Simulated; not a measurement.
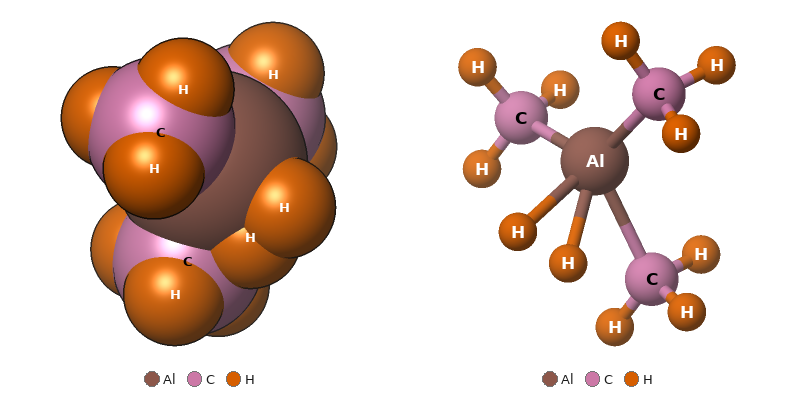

The picture comes from a calculation with the program.

Two views of one molecule.

Geometry: start.

What does the picture show?

It has 15 atoms: 3 carbon, 11 hydrogen and 1 aluminium (C3H11Al). Coordination, clear cases only: 3 C tetrahedral.

The PBE0-D4/def2-SVP run behind this (15 atoms in its input) took 49 s (wall time) on 8 threads of Arm Neoverse V2. The host was shared, and the program was a development build.
